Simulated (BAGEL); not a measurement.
# Al2H6O2 (SMILES [OH+]1[AlH2-][OH+][AlH2-]1): B3LYP/6-31G(d) (density fitting with qzvpp-jkfit, spherical functions)

Aim: the energy change on altering one bond length of Al2H6O2 at B3LYP/6-31G* (density fitting with qzvpp-jkfit, spherical functions), from 2 runs. 

The calculation is run with BAGEL 1.2.2.

1 further run of the same task is left out (set aside as unsound or not needed).

## Step 1: Starting point

Al2H6O2 has 10 atoms, charge 0, and is taken as a singlet. As SMILES, `[OH+]1[AlH2-][OH+][AlH2-]1`. Geometry: a GFN2-xTB relaxation, a rough one for these elements and not checked as a minimum.

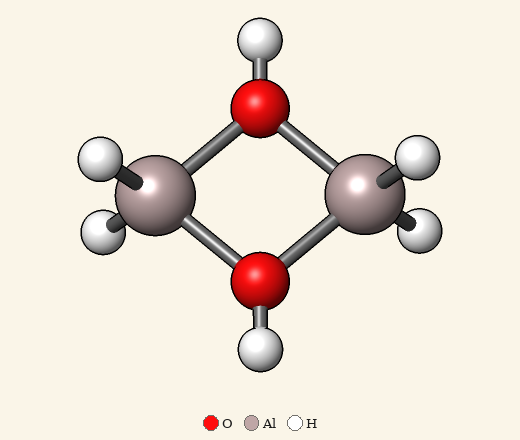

Viewed from a chosen angle; oxygen red, aluminium light grey, hydrogen white.

## Step 2: The energy at B3LYP/6-31G(d) (density fitting with qzvpp-jkfit, spherical functions)

Contents of calc.json:

```json
{ "bagel" : [

{
  "title" : "molecule",
  "basis" : "6-31gs.json",
  "df_basis" : "qzvpp-jkfit",
  "angstrom" : true,
  "geometry" : [
    { "atom" : "O", "xyz" : [      -1.076710,       0.440900,      -0.351400 ] },
    { "atom" : "Al", "xyz" : [      -0.608230,      -0.650350,       1.051430 ] },
    { "atom" : "O", "xyz" : [       1.076820,      -0.438400,       0.352780 ] },
    { "atom" : "Al", "xyz" : [       0.607800,       0.649950,      -1.052130 ] },
    { "atom" : "H", "xyz" : [      -1.925330,       0.785010,      -0.627960 ] },
    { "atom" : "H", "xyz" : [      -1.112080,      -2.080860,       0.795970 ] },
    { "atom" : "H", "xyz" : [      -0.728470,       0.113980,       2.380490 ] },
    { "atom" : "H", "xyz" : [       1.926010,      -0.781210,       0.629740 ] },
    { "atom" : "H", "xyz" : [       1.113600,       2.080480,      -0.800860 ] },
    { "atom" : "H", "xyz" : [       0.726610,      -0.119490,      -2.378070 ] }
  ]
},

{
  "title" : "ks",
  "xc_func" : "b3lyp"
},

{
  "title" : "print",
  "file" : "orbitals.molden",
  "orbitals" : true
}

]}
```

The basis set 6-31G* is read from a file made from the Basis Set Exchange's data (not shown).

On the command line:

```sh
$ BAGEL_NUM_THREADS=1 BAGEL calc.json > calc.out
```

The program printed:

```text
* using 1 threads per process

  ===============================================================
  ===============================================================

  *** Geometry ***

  { "atom" : "O", "xyz" : [     -2.034687,      0.833180,     -0.664050 ] },
  { "atom" : "Al", "xyz" : [     -1.149388,     -1.228983,      1.986915 ] },
  { "atom" : "O", "xyz" : [      2.034895,     -0.828456,      0.666658 ] },
  { "atom" : "Al", "xyz" : [      1.148576,      1.228227,     -1.988238 ] },
  { "atom" : "H", "xyz" : [     -3.638346,      1.483454,     -1.186672 ] },
  { "atom" : "H", "xyz" : [     -2.101527,     -3.932256,      1.504165 ] },
  { "atom" : "H", "xyz" : [     -1.376609,      0.215391,      4.498474 ] },
  { "atom" : "H", "xyz" : [      3.639631,     -1.476273,      1.190036 ] },
  { "atom" : "H", "xyz" : [      2.104399,      3.931537,     -1.513406 ] },
  { "atom" : "H", "xyz" : [      1.373094,     -0.225803,     -4.493901 ] },

  Number of auxiliary basis functions:      518

  Since a DF basis is specified, we compute 2- and 3-index integrals:
    o Being stored without compression. Storage requirement is 0.024 GB

  Number of basis functions:       76
  Number of electrons      :       48

    * METHOD: MOLECULE                             0.24

  *** Kohn-Sham DFT ***

    * Removing 19290 points whose weight is below 1.00e-10
    * Grid points: 129770

  === Nuclear Repulsion ===
   228.0237051127

       - DIIS with orbital gradients will be used.

  === KS iteration (b3lyp / 6-31gs.json) ===
      0       -608.59797160          0.13832167           0.38
      1       -599.25052740          0.10571081           0.36
      2       -612.65926744          0.14356164           0.33
      3       -626.95901788          0.12756070           0.33
      4       -628.92379483          0.12328043           0.34
      5       -628.44391712          0.12561338           0.35
      6       -628.50903643          0.12603663           0.35
      7       -596.77753828          0.09804648           0.35
      8       -623.46822818          0.11764789           0.35
      9       -625.29947727          0.11501106           0.34
[... 18 lines of this table left out ...]
     28       -639.05871832          0.00000020           0.34
     29       -639.05871832          0.00000007           0.35
     30       -639.05871832          0.00000003           0.34
     31       -639.05871832          0.00000001           0.34
    * SCF iteration converged.

    * Permanent dipole moment:
           (    0.000133,    -0.003119,    -0.000044) a.u.

    * METHOD: KS                                  11.50

    * METHOD: PRINT                                0.01

  ===============================================================
```

It took 12 s on 1 thread of Arm Neoverse V2, shared host; peak memory 0.48 GiB.

## Step 3: The distorted shape

Contents of job.json:

```json
{ "bagel": [

{
  "title": "molecule",
  "basis": "6-31gs.json",
  "df_basis": "qzvpp-jkfit",
  "angstrom": "true",
  "geometry": [
    { "atom": "O", "xyz": [   -0.949392,    0.389273,   -0.309908 ] },
    { "atom": "Al", "xyz": [   -0.480912,   -0.701977,    1.092922 ] },
    { "atom": "O", "xyz": [    1.204138,   -0.490027,    0.394272 ] },
    { "atom": "Al", "xyz": [    0.735118,    0.598323,   -1.010638 ] },
    { "atom": "H", "xyz": [   -1.925330,    0.785010,   -0.627960 ] },
    { "atom": "H", "xyz": [   -0.984762,   -2.132487,    0.837462 ] },
    { "atom": "H", "xyz": [   -0.601152,    0.062353,    2.421982 ] },
    { "atom": "H", "xyz": [    2.053328,   -0.832837,    0.671232 ] },
    { "atom": "H", "xyz": [    1.240918,    2.028853,   -0.759368 ] },
    { "atom": "H", "xyz": [    0.853928,   -0.171117,   -2.336578 ] }
  ]
},
{ "title": "ks", "xc_func": "b3lyp" },
{ "title": "print", "file": "orbitals.molden", "orbitals": "true" }

]}
```

The basis set 6-31G* is read from a file made from the Basis Set Exchange's data (not shown).

On the command line:

```sh
$ BAGEL_NUM_THREADS=1 BAGEL job.json > job.out
```

The program printed:

```text
* using 1 threads per process

  ===============================================================
  ===============================================================

  *** Geometry ***

  { "atom" : "O", "xyz" : [     -1.794091,      0.735619,     -0.585641 ] },
  { "atom" : "Al", "xyz" : [     -0.908792,     -1.326544,      2.065323 ] },
  { "atom" : "O", "xyz" : [      2.275491,     -0.926017,      0.745066 ] },
  { "atom" : "Al", "xyz" : [      1.389172,      1.130667,     -1.909829 ] },
  { "atom" : "H", "xyz" : [     -3.638346,      1.483454,     -1.186672 ] },
  { "atom" : "H", "xyz" : [     -1.860930,     -4.029816,      1.582574 ] },
  { "atom" : "H", "xyz" : [     -1.136013,      0.117830,      4.576883 ] },
  { "atom" : "H", "xyz" : [      3.880228,     -1.573834,      1.268445 ] },
  { "atom" : "H", "xyz" : [      2.344995,      3.833977,     -1.434998 ] },
  { "atom" : "H", "xyz" : [      1.613690,     -0.323364,     -4.415492 ] },

  Number of auxiliary basis functions:      518

  Since a DF basis is specified, we compute 2- and 3-index integrals:
    o Being stored without compression. Storage requirement is 0.024 GB

  Number of basis functions:       76
  Number of electrons      :       48

    * METHOD: MOLECULE                             0.24

  *** Kohn-Sham DFT ***

    * Removing 19103 points whose weight is below 1.00e-10
    * Grid points: 129957

  === Nuclear Repulsion ===
   227.1307833953

       - DIIS with orbital gradients will be used.

  === KS iteration (b3lyp / 6-31gs.json) ===
      0       -608.48170146          0.13644068           0.35
      1       -599.24517655          0.10184149           0.34
      2       -610.89266300          0.16227932           0.35
      3       -622.96771656          0.12888395           0.35
      4       -626.23210129          0.12687782           0.35
      5       -626.36531689          0.12855656           0.34
      6       -626.71347241          0.12824997           0.33
      7       -598.03742937          0.11403326           0.35
      8       -629.98553786          0.11801352           0.35
      9       -628.34961087          0.12446276           0.34
     10       -628.07313213          0.12677657           0.32
     11       -628.20223266          0.12572572           0.32
     12       -627.39848366          0.12860340           0.33
     13       -607.73572715          0.20167651           0.34
     14       -638.91382249          0.01812689           0.33
     15       -638.95750991          0.01585621           0.33
     16       -639.03417727          0.00547803           0.33
     17       -639.04477130          0.00076580           0.33
     18       -639.04495764          0.00033661           0.33
     19       -639.04499597          0.00001781           0.32
     20       -639.04499612          0.00000463           0.33
     21       -639.04499613          0.00000072           0.34
     22       -639.04499613          0.00000047           0.34
     23       -639.04499613          0.00000008           0.34
     24       -639.04499613          0.00000002           0.33
     25       -639.04499613          0.00000000           0.34
    * SCF iteration converged.

    * Permanent dipole moment:
           (    0.083095,    -0.036810,     0.027014) a.u.

    * METHOD: KS                                   9.33

    * METHOD: PRINT                                0.01

  ===============================================================
```

Run time: 9.9 s. Hardware: 1 thread of Arm Neoverse V2, shared host; peak memory 0.48 GiB.

## Step 4: Outcome

At B3LYP/6-31G* (density fitting with qzvpp-jkfit, spherical functions):

| quantity | value |
| --- | --- |
| first shape: total energy | -639.05872 Eh |
| first shape: dipole moment | 0.01 D |
| first shape: HOMO energy | -7.36 eV |
| first shape: LUMO energy | -0.48 eV |
| first shape: HOMO–LUMO gap | 6.88 eV |
| distorted shape: total energy | -639.04500 Eh |
| distorted shape: dipole moment | 0.24 D |
| distorted shape: HOMO energy | -7.31 eV |
| distorted shape: LUMO energy | -0.62 eV |
| distorted shape: HOMO–LUMO gap | 6.69 eV |
| energy change with the O1–H5 bond stretched from 0.957 to 1.100 Å | 0.373 eV |

What this shows: With the O1–H5 bond stretched from 0.957 to 1.100 Å the energy rises by 0.37 eV (8.6 kcal/mol). The first shape isn't relaxed at this level, so the change isn't measured from a minimum.
